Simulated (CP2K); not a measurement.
# CH6Cl2Si2 (SMILES Cl[SiH2]C[SiH2]Cl): PM6

What is the vertical electron affinity of CH6Cl2Si2 at PM6? 

The calculation is run with CP2K 2026.2.

1 further run of the same task is left out (set aside as unsound or not needed).

## 1. The molecule

The species is CH6Cl2Si2 (11 atoms), meant as a singlet with charge 0. As SMILES, `Cl[SiH2]C[SiH2]Cl`. Geometry: a rough force-field guess. This is one conformer, not always the lowest.

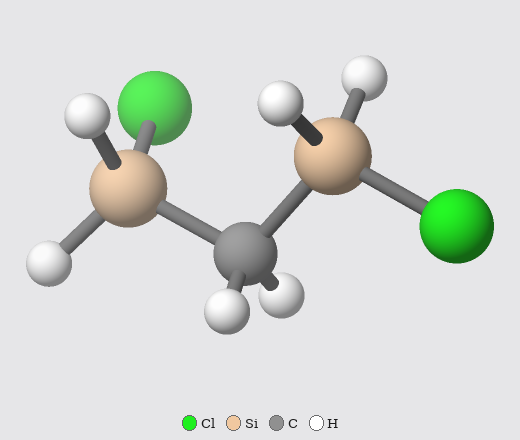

The structure, seen from a chosen angle (chlorine green, silicon light orange, carbon grey, hydrogen white).

## 2. Energy and forces at PM6

File molecule.xyz:

```xyz
11

Cl    -0.264800     1.472900    -2.871900
Si    -0.058500     1.190100    -0.894700
C     -0.156500    -0.626100    -0.517700
Si     0.193800    -0.856400     1.264400
Cl    -1.438300    -0.287000     2.391000
H      1.349900     1.725100    -0.558800
H     -1.066700     1.970100    -0.169000
H     -1.109300    -1.045500    -0.802200
H      0.570000    -1.168300    -1.108200
H      0.428300    -2.263300     1.545200
H      1.377300    -0.084700     1.729900
```

File gas.inp:

```
&GLOBAL
   PROJECT gas
   RUN_TYPE ENERGY_FORCE
   PRINT_LEVEL MEDIUM
&END GLOBAL

&FORCE_EVAL
   METHOD QS
   &DFT
      CHARGE 0
      MULTIPLICITY 1
      &QS
         METHOD PM6
         EPS_DEFAULT 1.0E-10
         &SE
            &COULOMB
               CUTOFF [angstrom] 50
               RC_RANGE [angstrom] 0
            &END COULOMB
            &EXCHANGE
               CUTOFF [angstrom] 50
               RC_RANGE [angstrom] 0
            &END EXCHANGE
         &END SE
      &END QS
      &POISSON
         PERIODIC NONE
         POISSON_SOLVER ANALYTIC
      &END POISSON
      &SCF
         SCF_GUESS ATOMIC
         EPS_SCF 1.0E-06
         MAX_SCF 100
         ADDED_MOS 8
         &DIAGONALIZATION
            ALGORITHM STANDARD
         &END DIAGONALIZATION
         &MIXING
            METHOD DIRECT_P_MIXING
            ALPHA 0.4
         &END MIXING
      &END SCF
      # extra output
      &PRINT
         &MOMENTS
            PERIODIC F
            REFERENCE COM
            MAX_MOMENT 1
         &END MOMENTS
         &MO ON
            ENERGIES T
            OCCUPATION_NUMBERS T
            NDIGITS 6
            &EACH
               QS_SCF 0
            &END EACH
            ADD_LAST NUMERIC
         &END MO
         &HIRSHFELD OFF
         &END HIRSHFELD
      &END PRINT
   &END DFT
   # atoms, cell and kinds
   &SUBSYS
      &CELL
         ABC [angstrom] 12.8 14.2 15.3
         PERIODIC NONE
      &END CELL
      &TOPOLOGY
         COORD_FILE_NAME molecule.xyz
         COORD_FILE_FORMAT XYZ
         &CENTER_COORDINATES
         &END CENTER_COORDINATES
      &END TOPOLOGY
   &END SUBSYS
   # extra output
   &PRINT
      &FORCES ON
      &END FORCES
   &END PRINT
&END FORCE_EVAL
```

On the command line:

```
$ OMP_NUM_THREADS=1 cp2k.psmp -i gas.inp -o gas.out
```

Log:

```text
CP2K| version string:                                       CP2K version 2026.2
[...]
 GLOBAL| Method name                                                        CP2K
[...]
 GLOBAL| Run type                                                   ENERGY_FORCE
[...]
                             - Atoms:                                         11
[...]
                             - Spherical basis functions:                     46
[...]
 Number of electrons:                                                         32
[...]
     1 P_Mix/Diag. 0.40E+00    0.0     0.72288416       -26.0921023880 -2.61E+01
[...]
    17 DIIS/Diag.  0.86E-07    0.0     0.00000039       -31.6824988281 -1.09E-11
  *** SCF run converged in    17 steps ***
  Core-core repulsion energy [eV]:                           1855.69258072442926
  Core Hamiltonian energy [eV]:                             -1351.09554303310620
  Two-electron integral energy [eV]:                        -2733.44334967448412
  Electronic energy [eV]:                                   -2717.81721787034803
  Total energy [eV]:                                         -862.12463714591888
  Atomic reference energy [eV]:                               858.23996480358812
  Heat of formation [kcal/mol]:                               -89.58267945919398
[...]
 SE_DIPOLE| Moment [Debye]         -1.07949463       1.04012124       0.25500800
 SE_DIPOLE| Derivative [a.u.]       0.00000000       0.00000000       0.00000000
 ENERGY| Total FORCE_EVAL ( QS ) energy [hartree]            -31.682498828085421
 FORCES| Atomic forces [hartree/bohr]
 FORCES|   Atom     x               y               z               |f|
 FORCES|      1 -3.58211133E-03  3.61457536E-03 -1.88493790E-02   1.95242353E-02
 FORCES|      2  2.52364487E-02  2.80270213E-03  2.13988731E-02   3.32061026E-02
 FORCES|      3  3.36928652E-03  2.34887099E-02  9.95011041E-03   2.57308430E-02
 FORCES|      4  6.71855851E-03  4.69851537E-04  6.68049758E-03   9.48624461E-03
 FORCES|      5 -1.68823653E-03  9.37987375E-04  2.87352454E-03   3.46224005E-03
 FORCES|      6 -2.06388228E-02 -6.90928161E-03 -4.51448669E-03   2.22279052E-02
 FORCES|      7 -5.57374607E-04 -2.41128475E-04 -1.24654548E-03   1.38660918E-03
 FORCES|      8 -1.90886515E-02 -7.40665126E-03 -4.65758933E-03   2.09982913E-02
 FORCES|      9  1.53080375E-02 -1.07418286E-02 -1.12454194E-02   2.18216028E-02
 FORCES|     10  4.71455867E-04 -3.65482209E-03  1.33987773E-03   3.92113090E-03
 FORCES|     11 -5.54859024E-03 -2.36011428E-03 -1.72946349E-03   6.27280137E-03
 FORCES| Sum     3.33066907E-16 -1.38777878E-16 -2.15105711E-16
 FORCES| Total atomic force                                       4.20075387E-16
[...]
```

It took 0.24 s on 1 thread of Arm Neoverse V2, shared host.

## 3. The doublet anion, same level

molecule.xyz is that of step 2.

File mol.inp:

```
&global
  project mol
  run_type ENERGY_FORCE
  print_level MEDIUM
&end global

&force_eval
  method QS
  &dft
    charge -1
    multiplicity 2
    unrestricted_kohn_sham T
    # Quickstep
    &qs
      method PM6
      eps_default 1.0E-10
      &se
        &coulomb
          cutoff [angstrom] 50
          rc_range [angstrom] 0
        &end coulomb
        &exchange
          cutoff [angstrom] 50
          rc_range [angstrom] 0
        &end exchange
      &end se
    &end qs
    # no periodic images
    &poisson
      periodic NONE
      poisson_solver ANALYTIC
    &end poisson
    &scf
      scf_guess ATOMIC
      eps_scf 1.0E-06
      max_scf 80
      added_mos 2
      &diagonalization
        algorithm STANDARD
      &end diagonalization
      &mixing
        method DIRECT_P_MIXING
        alpha 0.4
      &end mixing
    &end scf
    # extra output
    &print
      &moments
        periodic F
        reference COM
        max_moment 1
      &end moments
      &mo ON
        energies T
        occupation_numbers T
        ndigits 6
        &each
          qs_scf 0
        &end each
        add_last NUMERIC
      &end mo
      &hirshfeld OFF
      &end hirshfeld
    &end print
  &end dft
  # structure
  &subsys
    &cell
      abc [angstrom] 12.8 14.2 15.3
      periodic NONE
    &end cell
    &topology
      coord_file_name molecule.xyz
      coord_file_format XYZ
      &center_coordinates
      &end center_coordinates
    &end topology
  &end subsys
  # extra output
  &print
    &forces ON
    &end forces
  &end print
&end force_eval
```

On the command line:

```
$ OMP_NUM_THREADS=1 cp2k.psmp -i mol.inp > mol.out 2>&1
```

Log:

```text
CP2K| version string:                                       CP2K version 2026.2
[...]
 GLOBAL| Method name                                                        CP2K
[...]
 GLOBAL| Run type                                                   ENERGY_FORCE
[...]
                             - Atoms:                                         11
[...]
                             - Spherical basis functions:                     46
[...]
 Number of electrons:                                                         17
[...]
     1 P_Mix/Diag. 0.40E+00    0.0     0.39013763       -25.4410888926 -2.54E+01
[...]
    28 DIIS/Diag.  0.29E-06    0.0     0.00000082       -31.7121619917 -2.86E-12
  *** SCF run converged in    28 steps ***
  Core-core repulsion energy [eV]:                           1855.69258072442926
  Core Hamiltonian energy [eV]:                             -1374.48135001453988
  Two-electron integral energy [eV]:                        -2688.28608717410043
  Electronic energy [eV]:                                   -2718.62439360159033
  Total energy [eV]:                                         -862.93181287716072
  Atomic reference energy [eV]:                               858.23996480358812
  Heat of formation [kcal/mol]:                              -108.19659549302024
[...]
 SE_DIPOLE| Moment [Debye]          0.17714935       4.43401553      -3.96414435
 SE_DIPOLE| Derivative [a.u.]       0.00000000       0.00000000       0.00000000
 ENERGY| Total FORCE_EVAL ( QS ) energy [hartree]            -31.712161991691758
 FORCES| Atomic forces [hartree/bohr]
 FORCES|   Atom     x               y               z               |f|
 FORCES|      1 -3.18574134E-03 -1.34863899E-03 -1.77507464E-02   1.80847110E-02
 FORCES|      2  2.23629034E-02  2.89978799E-02  2.28372364E-04   3.66200579E-02
 FORCES|      3  3.75774483E-03 -1.21525766E-02  2.31078069E-02   2.63775758E-02
 FORCES|      4  7.95748678E-03  1.35106293E-02 -1.12976015E-02   1.93260058E-02
 FORCES|      5 -5.75287894E-03 -4.62264663E-04  8.44589099E-03   1.02294858E-02
 FORCES|      6 -1.49288117E-02 -6.86354446E-03  2.26971541E-03   1.65870211E-02
 FORCES|      7 -2.96294979E-03  3.91053510E-04  8.18412995E-03   8.71274798E-03
 FORCES|      8 -1.83220714E-02 -4.30562318E-03 -5.98232851E-03   1.97490492E-02
 FORCES|      9  1.47608952E-02 -7.63712222E-03 -1.24490493E-02   2.07650787E-02
 FORCES|     10 -5.75129701E-05 -4.77082582E-03  3.70042960E-03   6.03798525E-03
 FORCES|     11 -3.62906407E-03 -5.35896674E-03  1.54338040E-03   6.65361958E-03
 FORCES| Sum     4.16333634E-16  3.64291930E-16  1.14491749E-15
 FORCES| Total atomic force                                       1.27156532E-15
[...]
```

Run time: 0.3 s. Hardware: 1 thread of Arm Neoverse V2, shared host.

## 4. Outcome

At PM6:

```
                                                    quantity            value
                             singlet CH6Cl2Si2: total energy     -31.68250 Eh
                            singlet CH6Cl2Si2: dipole moment           1.52 D
                              singlet CH6Cl2Si2: HOMO energy        -10.52 eV
                              singlet CH6Cl2Si2: LUMO energy         -0.54 eV
                            singlet CH6Cl2Si2: HOMO–LUMO gap          9.97 eV
singlet CH6Cl2Si2: heat of formation at this unrelaxed shape   -89.6 kcal/mol
                 singlet CH6Cl2Si2: largest force on an atom       1.708 eV/Å
                                 doublet anion: total energy     -31.71216 Eh
           doublet anion: HOMO energy (highest over α and β)         -1.10 eV
            doublet anion: LUMO energy (lowest over α and β)          2.89 eV
    doublet anion: heat of formation at this unrelaxed shape  -108.2 kcal/mol
                     doublet anion: largest force on an atom       1.883 eV/Å
           vertical electron affinity (to the doublet anion)         0.807 eV
```

At fixed nuclei the extra electron is bound by 0.81 eV (77.9 kJ/mol). The largest force (singlet CH6Cl2Si2) is 1.71 eV/Å: the shape isn't a stationary point for this species at this level. A minimal valence basis can't be trusted even for the sign of an electron affinity.
